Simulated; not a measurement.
Run report: SrFeSi₂O₆, single-point calculation

System: SrFeSi₂O₆ (R-3, 10 atoms in the cell).
Method: DFT with r2SCAN, PAW plane waves, no spin polarisation.

The structure is a generated one, with these elements put on the sites of a known structure type; it need not be a known phase. Figures and captions count atoms from 1; the log counts them from 0 in places.

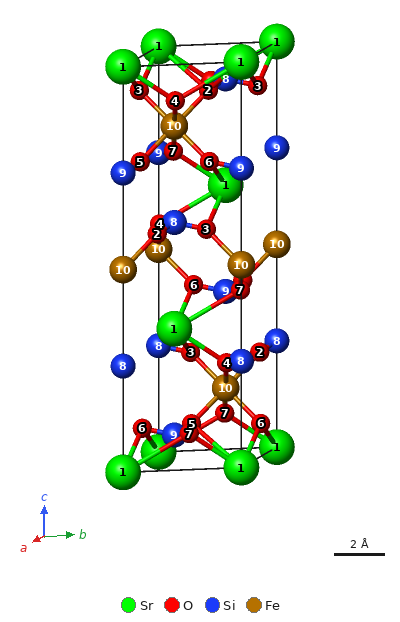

**Figure 1.** The structure as given in the input (ball-and-stick view of the cell 3 times as large as that of the calculation, set on its symmetry axes, seen slightly off an axis; atoms are numbered from 1 in the order of the input).

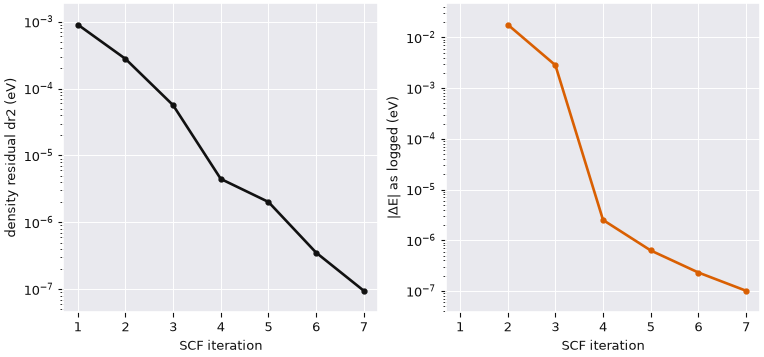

**Figure 2.** Convergence of the self-consistent field: density residual dr2 and size of the energy change against the SCF iteration. The residual falls at every step.

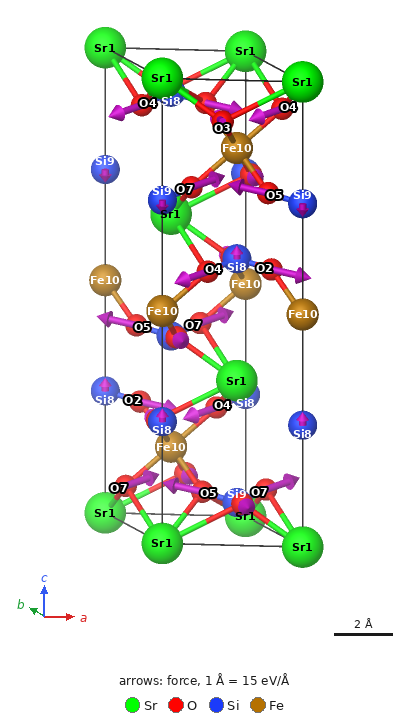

**Figure 3.** Forces on the atoms as pink arrows (ball-and-stick view of the cell 3 times as large as that of the calculation, set on its symmetry axes, seen slightly off an axis; atoms are numbered from 1 in the order of the input). The largest act on all 6 O atoms (22.82 eV/Å); Si8, Si9 (7.13 eV/Å). The geometry is not a stationary point of this energy.

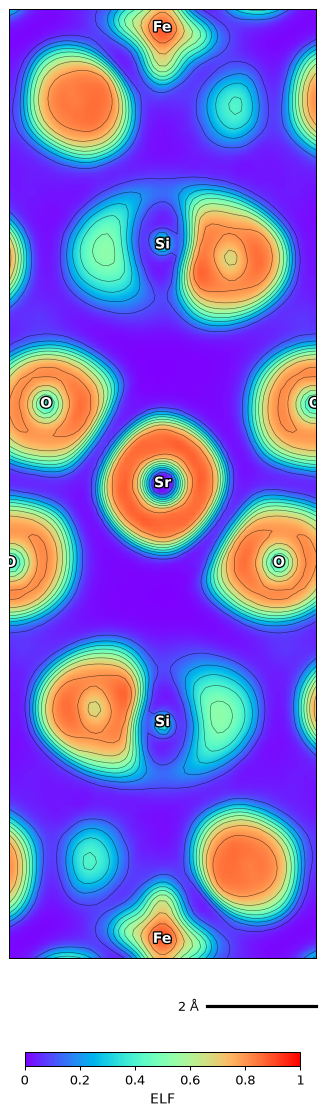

**Figure 4.** Electron localisation function on the (010) plane of the conventional cell. The section cuts through Sr, O, Si and Fe sites. Sr–O (2.60 Å): the ELF is about 0.05 at the midpoint (ionic bonding with no shared pair). The strong features right at Sr and Fe lie inside the PAW spheres (semicore, d or f shells) and say nothing about bonding. Core electrons are frozen (PAW), so the fields are smoothed inside the atomic spheres.

These pictures come from the run below.

Input:
```yaml
crystal:
  lattice:
    - [2.46789889, 4.27452455, 0.0]
    - [-2.46789889, 4.27452455, 0.0]
    - [-2.46789889, 1.42483789, 5.5834449]
  atoms:
    - { symbol: Sr, position: [0.0, 0.0, 0.0] }
    - { symbol: O, position: [0.46, 0.213, 0.738] }
    - { symbol: O, position: [0.327, 0.722, 0.738] }
    - { symbol: O, position: [0.951, 0.589, 0.738] }
    - { symbol: O, position: [0.54, 0.787, 0.262] }
    - { symbol: O, position: [0.673, 0.278, 0.262] }
    - { symbol: O, position: [0.049, 0.411, 0.262] }
    - { symbol: Si, position: [0.262, 0.476, 0.786] }
    - { symbol: Si, position: [0.738, 0.524, 0.214] }
    - { symbol: Fe, position: [0.5, 0.0, 0.5] }
  symmetry: { tolerance: 0.0003 }
kpoints:
  mp_grid: { grid: [6, 6, 6], shift: [0, 0, 0] }
magnetization:
  spin_polarized: false
scf:
  occupations: { method: fermi_dirac }
  lower_state_search: "off"
  max_iter: 200
hamiltonian:
  pseudopotentials: { kind: paw }
  xc: r2scan
basis:
  ecutwfc: 500
  fft_grid_basis: typed
output:
  forces: true
  stress: true
  eigenvalues: true
  bader: true
  populations: true
  elf: true
  write_potential: true
  volumetric_format: npy
  dos:
    e_range: [-12, 8]
    de: 0.05
    projected: { site_lists: { Fe: [Fe], O: [O], Si: [Si], Sr: [Sr] } }
  write_density: true
checkpoint:
  read: saved_state
```

Launch command:
```bash
dft run input.yaml --threads 1 --pin off --max-ram 2560MiB --backend cpu --events-out ev --progress --plain --runs-dir out
```

What the program printed:
```
Warning: crystal.lattice misses the space group found at crystal.symmetry.tolerance 3.0e-4 in a digit that the deck types, which is why this is a warning: making the lattice exact moves one of its numbers by a whole unit of that number's last typed decimal, or more. The operation that it misses by the most changes a squared length by the fraction 1.32e-6. The run uses the lattice that is a stretch of the typed one, with no rotation, onto the one that keeps every operation to a double's rounding (on a very oblique basis the stretch itself rounds by more); the deck's lattice vector that moved farthest moved by 2.21e-6 Å. To run the lattice as typed, set crystal.symmetry.tolerance under 1.32e-6, the least fraction by which an operation that the lattice misses changes a squared length (the same key also sets how far an atom may lie from its image, so lowering it can lose operations that the atoms keep only within it), or set crystal.symmetry.detect: false (a key that needs symmetry detection or time reversal refuses this as the deck is read). crystal.lattice made exact, in Å and degrees: [[2.4678983948001316, 4.274525407711279, 1.3882361735239171e-6], [-2.4678983948001316, 4.274525407711279, 1.3882361736829908e-6], [-2.4678983948001316, 1.424839989236911, 5.583445362746274]]. Pasted over the deck's crystal.lattice, beside positions in fractional coordinates, it runs the same cell (given as lengths and angles, that cell in the form's own orientation, a rigid turn of the misfit's size from the one run here, for which a checkpoint.post_process_only pass over this run's state can be refused: where this run relaxes nothing, give such a pass this deck's own crystal.lattice, as typed; behind a relaxation, as crystal.lattice, the state's own cell, identity.cell in its checkpoint.json), and a matrix so pasted ends this notice, except on a very skew basis of the lattice, where the rounding of the pasted numbers themselves can read as a misfit: the cell is then moved again, and that move is told again. The lattice as run is in this notice's lattice.as_run_ang field (Run.prep()["deck_notices"] in Python, the deck_notice line of an events file, deck_notices of dft run --dry-run=json, or deck_notices in record.json in the deck's checkpoint.write directory).
Engine: dft, aarch64-unknown-linux-gnu
Pseudopotentials: kind: paw
Pseudopotential: Sr, paw, valence charge 10, recommended cutoff 500 eV (meta_gga), Sr.paw
Pseudopotential: O, paw, valence charge 6, recommended cutoff 500 eV (meta_gga), O.paw
Pseudopotential: Si, paw, valence charge 4, recommended cutoff 500 eV (meta_gga), Si.paw
Pseudopotential: Fe, paw, valence charge 16, recommended cutoff 500 eV (meta_gga), Fe.paw
Functional definition: r2SCAN
  parameter k0 = 0.174
  parameter k1 = 0.065
  parameter a1 = 4.9479
  exchange = r2scan_x(k0 = k0, k1 = k1, a1 = a1)
  correlation = r2scan_c
Crystal: 10 atoms, lattice volume = 117.801 Å³
Basis set: ecut = 500 eV, 2991 PW (Γ), exchange–correlation on 144×144×192 points (64 copies of the dense FFT grid, shifted against one another)
Bands: 45, of which v1, the nominal top of the filled ones, is band 35 counted from 1 (34 counted from 0)
Symmetry: 6 space group operations
Space group: R-3 (ITA 148), of the structure as read, at distance tolerance 1.5e-3 Å
k-points: 40 of 216
Non-local potential: Sr, projectors of the file, l = 0: 3, l = 1: 2, l = 2: 2
Non-local potential: O, projectors of the file, l = 0: 2, l = 1: 2, l = 2: 1
Non-local potential: Si, projectors of the file, l = 0: 2, l = 1: 2, l = 2: 2
Non-local potential: Fe, projectors of the file, l = 0: 3, l = 1: 2, l = 2: 3, l = 3: 1
PAW form: soft (Blöchl's): semilocal exchange-correlation on the pseudo side does not see the compensation charge
PAW frozen core: Sr, regenerated for the run's functional (the file was generated under x = pbe(κ = 0.804, μ = 0.2195149727645171), c = pbe(β = 0.06672455060314922))
PAW frozen core: O, regenerated for the run's functional (the file was generated under x = pbe(κ = 0.804, μ = 0.2195149727645171), c = pbe(β = 0.06672455060314922))
PAW frozen core: Si, regenerated for the run's functional (the file was generated under x = pbe(κ = 0.804, μ = 0.2195149727645171), c = pbe(β = 0.06672455060314922))
PAW frozen core: Fe, regenerated for the run's functional (the file was generated under x = pbe(κ = 0.804, μ = 0.2195149727645171), c = pbe(β = 0.06672455060314922))
PAW one-centre angular grid: Sr, 302 points (default); XC on 160 Gauss nodes
PAW one-centre angular grid: O, 302 points (default); XC on 160 Gauss nodes
PAW one-centre angular grid: Si, 302 points (default); XC on 160 Gauss nodes
PAW one-centre angular grid: Fe, 590 points (default); XC on 160 Gauss nodes
Initial density: read from a saved state, or passed on in memory by an earlier SCF of this step, an earlier step, the calling program or the single point that the run made first
Initial wavefunctions: pseudopotential atomic-orbital guess
Functional: x = r2scan, c = r2scan; τ floored in thin density (d = 2e-4 eV/Å³)
iter 1 solved again at ethr=2.59e-6 eV; its pass at ethr=3.10e-3 eV (dr2=1.81e-3 eV) is discarded
SCF iter   1: F=-12722.557986 eV  HF=-12722.537833 eV  |F-HF|=2.02e-2  |Δ(HF+E_count)|=         —  Δρ=3.42e-3  dr2=9.04e-4  dr2_τ=2.87e-3  ethr=2.59e-6  ⟨swp⟩=2.9  Hψ=13574  notcnv=0
preconditioner: auto → Resta (q_TF=auto, 2.502 Å⁻¹)  ε∞=4.4  [insulator: Δε(μ)=1.640 eV  Ē_g=14.478 eV  σ=0.100 eV  W_gap=1.00  n_scr=28 (ndim 8)  ℏωp=26.5 eV  f_vac=0.054  D(μ)=0.00/eV (n_scr^D=0)  ε∞_Penn≈4.4]
SCF iter   2: F=-12722.558452 eV  HF=-12722.555721 eV  |F-HF|=2.73e-3  |Δ(HF+E_count)|=   1.79e-2  Δρ=1.78e-3  dr2=2.78e-4  dr2_τ=1.14e-3  ethr=1.29e-6  ⟨swp⟩=2.0  Hψ=3752  notcnv=0
SCF iter   3: F=-12722.558522 eV  HF=-12722.558551 eV  |F-HF|=2.91e-5  |Δ(HF+E_count)|=   2.83e-3  Δρ=2.71e-4  dr2=5.64e-5  dr2_τ=1.12e-5  ethr=3.98e-7  ⟨swp⟩=2.0  Hψ=3360  notcnv=0
SCF iter   4: F=-12722.558552 eV  HF=-12722.558553 eV  |F-HF|=1.37e-6  |Δ(HF+E_count)|=   2.51e-6  Δρ=7.38e-5  dr2=4.46e-6  dr2_τ=3.81e-7  ethr=8.06e-8  ⟨swp⟩=2.0  Hψ=2634  notcnv=0
SCF iter   5: F=-12722.558553 eV  HF=-12722.558554 eV  |F-HF|=6.03e-7  |Δ(HF+E_count)|=   6.29e-7  Δρ=4.63e-5  dr2=2.02e-6  dr2_τ=1.87e-7  ethr=6.37e-9  ⟨swp⟩=2.0  Hψ=3228  notcnv=0
SCF iter   6: F=-12722.558554 eV  HF=-12722.558554 eV  |F-HF|=3.30e-8  |Δ(HF+E_count)|=   2.31e-7  Δρ=1.82e-5  dr2=3.53e-7  dr2_τ=3.15e-8  ethr=2.89e-9  ⟨swp⟩=2.0  Hψ=1920  notcnv=0
SCF iter   7: F=-12722.558554 eV  HF=-12722.558554 eV  |F-HF|=2.69e-8  |Δ(HF+E_count)|=   1.01e-7  Δρ=9.71e-6  dr2=9.51e-8  dr2_τ=5.55e-9  ethr=1.43e-10  ⟨swp⟩=10.2  Hψ=12487  notcnv=0
SCF 1 converged in 7 iterations: F = -12722.558554 eV  dr2 = 9.51e-8
  greatest PAW one-centre occupation: 1.003 electrons in one spin orbital (limit 2), on the Fe atom at site 9 (counted from 0), in its partial waves of l = 1
SCF converged after 7 iterations
Free energy (F): -12722.558554 eV
Harris-Foulkes:  -12722.558554 eV  (|F-HF|=2.69e-8)
Internal energy: -12722.558032 eV  (E = F + TS)
E sigma→0 (E₀):  -12722.558293 eV
Entropy (-TS):   -0.000522 eV (-0.052 meV/atom)
Fermi energy:    9.690140 eV
--- Per-component energies (eV) ---
  E_band       = -530.651560
  E_kinetic    = 1805.239567
  E_local      = -6405.056787  (includes V_loc(G=0)·N_el)
  E_nonlocal   = 796.562690
  E_hartree    = 2457.266470
  E_xc         = -835.669946
  E_vxc        = -1100.976721  (∫ρ·V_xc dr)
  E_paw        = -6111.621663  (= ΣΔE_a)
  E_vpaw       = -609.062876  (= ΣTr[D̂ρ^β])
  E_aug_tail   = 0.006974  (compensation charges beyond the density's cutoff)
  E_vtau       = 68.104744  (kinetic-family band-sum trace: ∫τ·v_τ [+ j·A + Jᵃ·Aᵃ] dr)
  E_ewald      = -4428.505314
  E_core_change = -0.780023  (= ΣΔE_core)
  E_smearing   = -0.000522  (= −TS)
  E_closure    = 0.000000  (closes the sum)
  Σ components = -12722.558554   (vs F -12722.558554, Δ=0.00e0)
--- Forces (eV/Å), atoms counted from 1 ---
  atom   1  Sr     0.00000000     0.00000000     0.00000000
  atom   2  O     21.83010927    -5.96484846    -2.91120522
  atom   3  O     -5.74934352    21.88785484    -2.91119618
  atom   4  O    -16.08076575   -15.92300354    -2.91120846
  atom   5  O    -21.83010927     5.96484846     2.91120522
  atom   6  O      5.74934352   -21.88785484     2.91119618
  atom   7  O     16.08076575    15.92300354     2.91120846
  atom   8  Si    -0.00000000    -0.00000231     7.12654836
  atom   9  Si     0.00000000     0.00000231    -7.12654836
  atom  10  Fe    -0.00000000     0.00000000     0.00000000
  max |Σ_I F_I| component: 3.55e-15 eV/Å
--- Stress (GPa, compression-positive) ---
      120.827961       0.000104       0.000000
       -0.000104     120.827961       0.000042
       -0.000000       0.000042      -7.347223
  P = ⅓ Tr σ = 78.1029 GPa (781.029 kbar)
--- Band table (eV; the first three rows and the last of 40) ---
  k-point 0: bands = ["-80.3204", "-45.2383", "-45.0688", "-45.0688", "-27.4985", "-14.6888", "-14.4079", "-12.3591", "-12.3591", "-12.2749", "-12.2749", "-8.9660", "-8.9660", "-8.7389", "0.0130", "0.4908", "0.7161", "1.7289", "1.7289", "2.0233", "2.0233", "3.0460", "3.0566", "3.0566", "4.1589", "4.1589", "4.5532", "4.5532", "5.2501", "5.2501", "5.9206", "6.0947", "8.4283", "8.6228", "8.6228", "10.7081", "11.0350", "11.0350", "12.4122", "13.9816", "14.1313", "14.1313", "16.6822", "16.6822", "16.7132"]
  k-point 1: bands = ["-80.3204", "-45.2383", "-45.0688", "-45.0688", "-27.4984", "-14.6718", "-14.4273", "-12.3571", "-12.3571", "-12.2771", "-12.2771", "-8.9656", "-8.9656", "-8.7370", "-0.0543", "0.6332", "0.7577", "1.7488", "1.7488", "2.0060", "2.0060", "2.8733", "3.1060", "3.1060", "4.0369", "4.0369", "4.5976", "4.5976", "5.2666", "5.2666", "5.9209", "6.0786", "8.4738", "8.6293", "8.6293", "10.8809", "11.0453", "11.0453", "12.3391", "13.8732", "14.0693", "14.0693", "16.5102", "16.6652", "16.6652"]
  k-point 2: bands = ["-80.3204", "-45.2383", "-45.0688", "-45.0688", "-27.4984", "-14.6252", "-14.4787", "-12.3529", "-12.3529", "-12.2819", "-12.2819", "-8.9646", "-8.9646", "-8.7334", "-0.1489", "0.7794", "1.0111", "1.7915", "1.7915", "1.9691", "1.9691", "2.4613", "3.2546", "3.2546", "3.7774", "3.7774", "4.6525", "4.6525", "5.2986", "5.2986", "5.9119", "6.0640", "8.5489", "8.6422", "8.6422", "11.0663", "11.0663", "11.2898", "12.1072", "13.8751", "13.9519", "13.9519", "15.7503", "16.6401", "16.6401"]
  k-point 39: bands = ["-80.3204", "-45.2383", "-45.0688", "-45.0688", "-27.4936", "-14.4420", "-14.4415", "-12.6405", "-12.4876", "-12.4121", "-12.2696", "-8.8681", "-8.8614", "-8.7561", "1.0020", "1.0463", "1.3491", "1.8330", "1.9620", "2.0943", "2.4084", "2.6671", "3.0743", "3.1567", "3.3814", "3.8607", "4.0210", "4.0866", "4.3430", "4.9613", "5.7183", "5.7629", "8.6051", "8.7088", "8.7499", "10.6452", "10.6652", "12.3241", "12.3332", "13.7103", "14.5649", "14.6262", "15.8896", "16.0490", "16.5187"]
--- Löwdin populations: 10 sites ---
  site symbol       q [e]
     0     Sr      8.1573
     1      O      6.9387
     2      O      6.9387
     3      O      6.9387
     4      O      6.9387
     5      O      6.9387
     6      O      6.9387
     7     Si      2.2742
     8     Si      2.2742
     9     Fe     14.9255
  spilling = 0.010526 (of n_electrons = 70.000000)
--- Bader charges: 10 sites ---
  site symbol  charge [e]  shift [e]
     0     Sr      1.6536     0.0000
     1      O     -1.6236     0.0034
     2      O     -1.6235     0.0034
     3      O     -1.6235     0.0034
     4      O     -1.6235     0.0034
     5      O     -1.6235     0.0034
     6      O     -1.6235     0.0034
     7     Si      3.3403     0.0089
     8     Si      3.3401     0.0089
     9     Fe      1.4071     0.0025
  estimated error of the sums over rays = 5.0e-4 e
```

Results in brief:

```csv
quantity,value
outcome,converged
space group (tolerance 0.01 Å),R-3 (148)
electrons treated,70
free energy,−12722.5586 eV
Fermi energy,9.690 eV
pressure,78.10 GPa
largest force (length of the vector),22.817 eV/Å
hardware,"1 thread of an Arm (aarch64) CPU, shared host"
wall time,2.2 min
peak memory,0.82 GiB
```

Remarks:

Warnings of the run: the structure was made exactly symmetric. The run has no spin polarisation, so a magnetic state may lie lower.
